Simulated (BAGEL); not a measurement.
**C2H7B (SMILES BCC): HF/3-21G (density fitting with qzvpp-jkfit)**

What is the energy change on altering one bond length of C2H7B at HF/3-21G (density fitting with qzvpp-jkfit)? 

Program for the calculation: BAGEL 1.2.2.

1 further run of the same task is left out (set aside as unsound or not needed).

## (1) The system as given

C2H7B: 10 atoms, total charge 0, spin state singlet. SMILES: `BCC`. The coordinates come from a PBE0-D4/def2-TZVP relaxation.

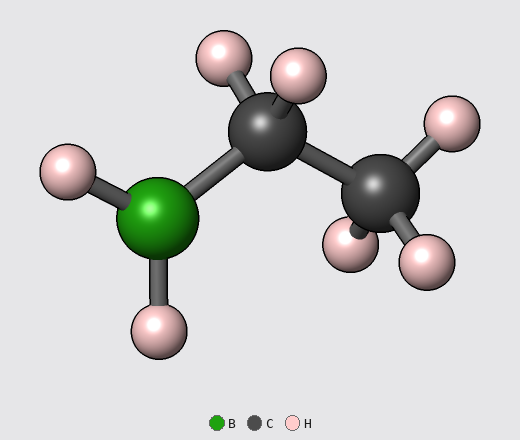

The structure, seen from a chosen angle (boron green, carbon dark grey, hydrogen pink).

## (2) A single-point energy at HF/3-21G (density fitting with qzvpp-jkfit)

The input, input.json:

```json
{ "bagel" : [

{
  "title" : "molecule",
  "basis" : "3-21g",
  "df_basis" : "qzvpp-jkfit",
  "angstrom" : "true",
  "geometry" : [
    { "atom" : "B", "xyz" : [      -0.923200,       0.854800,      -0.729500 ] },
    { "atom" : "C", "xyz" : [       0.421700,       0.293700,      -0.199000 ] },
    { "atom" : "C", "xyz" : [       0.384700,      -0.913600,       0.727600 ] },
    { "atom" : "H", "xyz" : [      -1.979600,       0.366600,      -0.436300 ] },
    { "atom" : "H", "xyz" : [      -0.919600,       1.807100,      -1.458300 ] },
    { "atom" : "H", "xyz" : [       0.950700,       1.138100,       0.271400 ] },
    { "atom" : "H", "xyz" : [       1.046800,       0.094100,      -1.084500 ] },
    { "atom" : "H", "xyz" : [       1.384300,      -1.226700,       1.039300 ] },
    { "atom" : "H", "xyz" : [      -0.190300,      -0.697600,       1.631400 ] },
    { "atom" : "H", "xyz" : [      -0.092300,      -1.767800,       0.240900 ] }
  ]
},

{
  "title" : "hf"
},

{
  "title" : "print",
  "file" : "orbitals.molden",
  "orbitals" : "true"
}

]}
```

The run is started by

```sh
BAGEL_NUM_THREADS=1 BAGEL input.json > input.out
```

Log:

```text
* using 1 threads per process

  ===============================================================
  ===============================================================

  *** Geometry ***

  { "atom" : "B", "xyz" : [     -1.744595,      1.615338,     -1.378555 ] },
  { "atom" : "C", "xyz" : [      0.796898,      0.555013,     -0.376055 ] },
  { "atom" : "C", "xyz" : [      0.726978,     -1.726454,      1.374965 ] },
  { "atom" : "H", "xyz" : [     -3.740902,      0.692774,     -0.824488 ] },
  { "atom" : "H", "xyz" : [     -1.737792,      3.414924,     -2.755788 ] },
  { "atom" : "H", "xyz" : [      1.796563,      2.150697,      0.512872 ] },
  { "atom" : "H", "xyz" : [      1.978165,      0.177823,     -2.049408 ] },
  { "atom" : "H", "xyz" : [      2.615948,     -2.318127,      1.963992 ] },
  { "atom" : "H", "xyz" : [     -0.359615,     -1.318273,      3.082899 ] },
  { "atom" : "H", "xyz" : [     -0.174422,     -3.340658,      0.455235 ] },

  Number of auxiliary basis functions:      351

  Since a DF basis is specified, we compute 2- and 3-index integrals:
    o Being stored without compression. Storage requirement is 0.005 GB

  Number of basis functions:       41
  Number of electrons      :       24

    * METHOD: MOLECULE                             0.08

  *** RHF ***

  === Nuclear Repulsion ===
    68.8192872393

      * DIIS with orbital gradients will be used.

  === RHF iteration (3-21g) ===
      0       -103.83360757          0.02055659           0.01
      1       -103.88689011          0.00581170           0.01
      2       -103.89240535          0.00203243           0.01
      3       -103.89300702          0.00015107           0.01
      4       -103.89301487          0.00003442           0.01
      5       -103.89301515          0.00001105           0.01
      6       -103.89301518          0.00000288           0.01
      7       -103.89301518          0.00000037           0.01
      8       -103.89301518          0.00000009           0.01
      9       -103.89301518          0.00000003           0.01
     10       -103.89301518          0.00000001           0.01
    * SCF iteration converged.

    * Permanent dipole moment:
           (   -0.201625,     0.035472,    -0.041677) a.u.

    * METHOD: HF                                   0.16

    * METHOD: PRINT                                0.01

  ===============================================================
```

Wall time 0.42 s (1 thread of Arm Neoverse V1, shared host).

## (3) The distorted shape, same level

The input, input.json:

```json
{ "bagel": [

{
  "title": "molecule",
  "basis": "3-21g",
  "df_basis": "qzvpp-jkfit",
  "angstrom": true,
  "geometry": [
    { "atom": "B", "xyz": [      -1.016991,       0.884748,      -0.596639 ] },
    { "atom": "C", "xyz": [       0.327909,       0.323648,      -0.066139 ] },
    { "atom": "C", "xyz": [       0.290909,      -0.883652,       0.860461 ] },
    { "atom": "H", "xyz": [      -2.073391,       0.396548,      -0.303439 ] },
    { "atom": "H", "xyz": [      -1.013391,       1.837048,      -1.325439 ] },
    { "atom": "H", "xyz": [       0.856909,       1.168048,       0.404261 ] },
    { "atom": "H", "xyz": [       1.046800,       0.094100,      -1.084500 ] },
    { "atom": "H", "xyz": [       1.290509,      -1.196752,       1.172161 ] },
    { "atom": "H", "xyz": [      -0.284091,      -0.667652,       1.764261 ] },
    { "atom": "H", "xyz": [      -0.186091,      -1.737852,       0.373761 ] }
  ]
},

{ "title": "hf" },

{ "title": "print", "file": "orbitals.molden", "orbitals": true }

]}
```

The run is started by

```sh
BAGEL_NUM_THREADS=1 BAGEL input.json > input.out
```

Log:

```text
* using 1 threads per process

  ===============================================================
  ===============================================================

  *** Geometry ***

  { "atom" : "B", "xyz" : [     -1.921834,      1.671931,     -1.127484 ] },
  { "atom" : "C", "xyz" : [      0.619658,      0.611606,     -0.124985 ] },
  { "atom" : "C", "xyz" : [      0.549738,     -1.669860,      1.626036 ] },
  { "atom" : "H", "xyz" : [     -3.918141,      0.749367,     -0.573417 ] },
  { "atom" : "H", "xyz" : [     -1.915031,      3.471518,     -2.504717 ] },
  { "atom" : "H", "xyz" : [      1.619323,      2.207291,      0.763943 ] },
  { "atom" : "H", "xyz" : [      1.978165,      0.177823,     -2.049408 ] },
  { "atom" : "H", "xyz" : [      2.438709,     -2.261534,      2.215063 ] },
  { "atom" : "H", "xyz" : [     -0.536854,     -1.261679,      3.333970 ] },
  { "atom" : "H", "xyz" : [     -0.351661,     -3.284064,      0.706306 ] },

  Number of auxiliary basis functions:      351

  Since a DF basis is specified, we compute 2- and 3-index integrals:
    o Being stored without compression. Storage requirement is 0.005 GB

  Number of basis functions:       41
  Number of electrons      :       24

    * METHOD: MOLECULE                             0.08

  *** RHF ***

  === Nuclear Repulsion ===
    68.2398336879

      * DIIS with orbital gradients will be used.

  === RHF iteration (3-21g) ===
      0       -103.82132727          0.02024826           0.01
      1       -103.87356986          0.00575567           0.01
      2       -103.87906107          0.00212581           0.01
      3       -103.87971192          0.00016222           0.01
      4       -103.87972018          0.00005064           0.01
      5       -103.87972074          0.00001169           0.01
      6       -103.87972078          0.00000296           0.01
      7       -103.87972078          0.00000047           0.01
      8       -103.87972078          0.00000015           0.01
      9       -103.87972078          0.00000005           0.01
     10       -103.87972078          0.00000002           0.01
     11       -103.87972078          0.00000001           0.01
    * SCF iteration converged.

    * Permanent dipole moment:
           (   -0.179269,     0.038763,    -0.095652) a.u.

    * METHOD: HF                                   0.17

    * METHOD: PRINT                                0.00

  ===============================================================
```

It took 0.42 s on 1 thread of Arm Neoverse V1, shared host.

## (4) What came out

Level: HF/3-21G (density fitting with qzvpp-jkfit).

| quantity | value |
| --- | --- |
| first shape: total energy | -103.89302 Eh |
| first shape: dipole moment | 0.53 D |
| first shape: HOMO energy | -12.16 eV |
| first shape: LUMO energy | 2.83 eV |
| first shape: HOMO–LUMO gap | 14.99 eV |
| distorted shape: total energy | -103.87972 Eh |
| distorted shape: dipole moment | 0.53 D |
| distorted shape: HOMO energy | -12.01 eV |
| distorted shape: LUMO energy | 2.77 eV |
| distorted shape: HOMO–LUMO gap | 14.78 eV |
| energy change with the C2–H7 bond stretched from 1.102 to 1.267 Å | 0.362 eV |

What this shows: With the C2–H7 bond stretched from 1.102 to 1.267 Å the energy rises by 0.36 eV (8.3 kcal/mol). The first shape isn't relaxed at this level, so the change isn't measured from a minimum.
